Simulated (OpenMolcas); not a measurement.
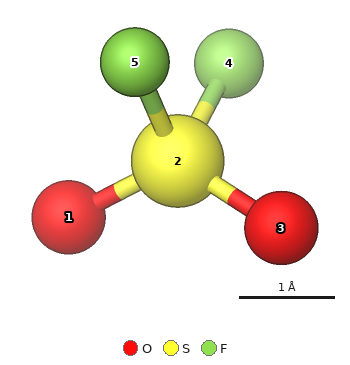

*The structure as given in the input (ball-and-stick view, seen at a tilt; atoms are numbered from 1 in the order of the input).*

Bond lengths as drawn: F–S 1.54 Å and O–S 1.40 Å.

# Run report: SO$_{2}$F$_{2}$ (charge −1), single-point calculation (part 1 of 2)

The run: single-point calculation of SO$_{2}$F$_{2}$, charge −1, multiplicity 2. Method and program: HF/3-21G, UHF (OpenMolcas 26.06).

The geometry is that of the parent species in another charge or spin state. The geometry comes from this level: PBE0-D4/def2-TZVP.

Input file:
```
>>> EXPORT MOLCAS_PRINT=2

&GATEWAY
  BasLib = $CurrDir
  BasisSet
  O.3-21G....
  O1 -0.388200 -0.151100 1.421700 angstrom
  O3 1.129600 -0.862200 -0.418700 angstrom
  End of Basis
  BasisSet
  S.3-21G....
  S2 0.070900 -0.096900 0.095900 angstrom
  End of Basis
  BasisSet
  F.3-21G....
  F4 -1.140900 -0.267600 -0.837400 angstrom
  F5 0.328600 1.377800 -0.261400 angstrom
  End of Basis

&SEWARD

&SCF
  UHF
  Charge = -1
  Spin = 2
  Thresholds = 1e-10 1e-07 1e-07 1e-05
  PrOrbitals = 1 1
```

Machine: 1 thread of Intel Xeon @ 2.90GHz (Ice Lake), 192 GiB of memory available, shared host.

Run as:
```bash
export MOLCAS_MEM=1860
pymolcas job.inp > job.log
```

Output:
```
--- Start Module: gateway ---

                                              &GATEWAY

                       available to each process: 1.9 GB of memory, 1 thread

 Basis Set     1 Label: O.3-21G....
 Basis set is read from library:.
 basistype.tbl is not found

 Basis Set     2 Label: S.3-21G....
 Basis set is read from library:.
 basistype.tbl is not found

 Basis Set     3 Label: F.3-21G....
 Basis set is read from library:.
 basistype.tbl is not found

++    Symmetry information:
      ---------------------

                    Character Table for C1

                             E
                    a        1  x, y, xy, Rz, z, xz, Ry, yz, Rx, I
--

++    Basis set information:
      ----------------------

      Basis set label: O.3-21G.........

      Electronic valence basis set:
      ------------------
      Associated Effective Charge   8.000000 au
      Associated Actual Charge      8.000000 au
      Nuclear Model: Point charge

      Shell  nPrim  nBasis  Cartesian Spherical Contaminant
         s       6       3        X
         p       3       2        X

      Basis set label: S.3-21G.........

      Electronic valence basis set:
      ------------------
      Associated Effective Charge  16.000000 au
      Associated Actual Charge     16.000000 au
      Nuclear Model: Point charge

      Shell  nPrim  nBasis  Cartesian Spherical Contaminant
         s       9       4        X
         p       6       3        X

      Basis set label: F.3-21G.........

      Electronic valence basis set:
      ------------------
      Associated Effective Charge   9.000000 au
      Associated Actual Charge      9.000000 au
      Nuclear Model: Point charge

      Shell  nPrim  nBasis  Cartesian Spherical Contaminant
         s       6       3        X
         p       3       2        X
--

++    Molecular structure info:
      -------------------------

                    ************************************************
                    **** Cartesian Coordinates / bohr, angstrom ****
                    ************************************************

     Center  Label                x              y              z                     x              y              z
        1      O1              -0.733592      -0.285538       2.686624             -0.388200      -0.151100       1.421700
        2      O3               2.134635      -1.629322      -0.791228              1.129600      -0.862200      -0.418700
        3      S2               0.133982      -0.183114       0.181225              0.070900      -0.096900       0.095900
        4      F4              -2.155989      -0.505691      -1.582457             -1.140900      -0.267600      -0.837400
        5      F5               0.620964       2.603665      -0.493974              0.328600       1.377800      -0.261400

                    ***************************************
                    *    InterNuclear Distances / bohr    *
                    ***************************************

               1 O1            2 O3            3 S2            4 F4            5 F5
    1 O1       0.000000
    2 O3       4.704034        0.000000
    3 S2       2.653337        2.653261        0.000000
    4 F4       4.505189        4.505334        2.908366        0.000000
    5 F5       4.505387        4.505301        2.908468        4.308637        0.000000

                    *******************************************
                    *    InterNuclear Distances / angstrom    *
                    *******************************************

               1 O1            2 O3            3 S2            4 F4            5 F5
    1 O1       0.000000
    2 O3       2.489267        0.000000
    3 S2       1.404085        1.404045        0.000000
    4 F4       2.384043        2.384120        1.539041        0.000000
    5 F5       2.384148        2.384102        1.539095        2.280032        0.000000

                    **************************************
                    *    Valence Bond Angles / degree    *
                    **************************************
                          Atom centers                 Phi
                      1 O1       3 S2       2 O3       124.86
                      1 O1       3 S2       4 F4       108.11
                      1 O1       3 S2       5 F5       108.12
                      2 O3       3 S2       4 F4       108.12
                      2 O3       3 S2       5 F5       108.11
                      4 F4       3 S2       5 F5        95.59
--

            Nuclear Potential Energy            291.83608108 au

--- Stop Module: gateway /rc=_RC_ALL_IS_WELL_ ---

--- Start Module: seward ---

                                              &SEWARD

                       available to each process: 1.9 GB of memory, 1 thread

               SEWARD will generate:
                  Multipole Moment integrals up to order  2
                  Kinetic Energy integrals
                  Nuclear Attraction integrals (point charge)
                  One-Electron Hamiltonian integrals
                  Velocity integrals
                  Orbital angular momentum around ( -0.0242   0.0331  -0.0327 )
                  Velocity quadrupole around ( -0.0242   0.0331  -0.0327 )
                  Two-Electron Repulsion integrals

                   Integrals are discarded if absolute value <: 1.00E-14
                   Integral cutoff threshold is set to       <: 1.00E-16

            Nuclear Potential Energy            291.83608108 au

      Basis set specifications :
      Symmetry species         a
      Basis functions           49

--- Stop Module: seward /rc=_RC_ALL_IS_WELL_ ---

--- Start Module: scf ---

                                                &SCF

                       available to each process: 1.9 GB of memory, 1 thread

++    Input section:
      --------------

      Header of the integral files:

      Cartesian coordinates in angstrom:
      -----------------------------------------------------
      No.  Label        X            Y            Z
      -----------------------------------------------------
       1   O1        -0.38820000  -0.15110000   1.42170000
       2   O3         1.12960000  -0.86220000  -0.41870000
       3   S2         0.07090000  -0.09690000   0.09590000
       4   F4        -1.14090000  -0.26760000  -0.83740000
       5   F5         0.32860000   1.37780000  -0.26140000
      -----------------------------------------------------
      Nuclear repulsion energy =  291.83608108
--

++    Orbital specifications:
      -----------------------

      Symmetry species               1
                                     a
      Frozen orbitals                0
      Start temperature = 0.500
      End temperature   = 0.010
      Temperature Factor= 0.460
      Deleted orbitals               0
      Total number of orbitals      49
      Number of basis functions     49
--

      Molecular charge                          -1.000

++    Optimization specifications:
      ----------------------------

      SCF Algorithm: Conventional USCF
      D(i)-D(i-1) density differences are used
      Number of density matrices in core                 5
      Maximum number of NDDO SCF iterations            400
      Maximum number of HF SCF iterations              400
      Threshold for SCF energy change             1.00E-10
      Threshold for density matrix                1.00E-07
      Threshold for Fock matrix                   1.00E-07
      Threshold for linear dependence             1.00E-09
      Threshold at which DIIS is turned on        1.50E-01
      Maximum depth in the DIIS procedure                5
      Maximum depth in the BFGS Hessian update          30
      Threshold at which QNR/C2DIIS is turned on  7.50E-02
      Threshold for Norm(delta) (QNR/C2DIIS)      1.00E-05
      All orbitals punched on: UHFORB
--

      Input vectors read from INPORB
      Orbital file label: *Guess orbitals

++ Convergence information
                               UHF SCF        iterations: Energy and convergence statistics

Iter     Tot. SCF        One-elec.       Two-elec.     Energy      Max Dij or  Max Fij      DNorm      TNorm      AccCon     Time
         Energy          Energy          Energy        Change      Delta Norm                                                in Sec.
   1  -737.188403023 -1627.178395484   598.153911379   0.00E+00    1.86E-01*   6.33E-01*    1.13E+01   1.73E+02   None         0.
   2  -739.312710658 -1618.513705522   587.364913782  -2.12E+00*   2.57E-01*   3.36E-01*    6.07E+00   1.72E+02   EDIIS        0.
   3  -740.966444324 -1620.106627274   587.304101869  -1.65E+00*   4.59E-01*   3.82E-01*    5.04E+00   1.72E+02   EDIIS        0.
   4  -741.408734487 -1623.554846048   590.310030480  -4.42E-01*   2.70E-01*   3.61E-01*    3.99E+00   1.72E+02   EDIIS        0.
   5  -741.723320481 -1620.861392827   587.301991265  -3.15E-01*   2.33E-01*   1.69E-01*    2.71E+00   1.72E+02   EDIIS        0.
   6  -741.777537200 -1622.246248511   588.632630230  -5.42E-02*   1.08E-01*   1.08E-01*    1.32E+00   1.72E+02   EDIIS        0.
   7  -741.807935360 -1621.601505198   587.957488756  -3.04E-02*   1.03E-01*   5.01E-02*    5.26E-01   1.72E+02   EDIIS        0.
   8  -741.812438923 -1621.980864029   588.332344024  -4.50E-03*   3.69E-02*   2.83E-02*    5.37E-01   1.72E+02   EDIIS        0.

       Fermi aufbau procedure completed!
      nOcc(alpha)=   26
      nOcc(beta) =   25
```

The OpenMolcas run behind this (5 atoms in its input) took 3.6 s (wall time) on one thread of Intel Xeon Platinum 8375C (Ice Lake). The machine was shared with other jobs.
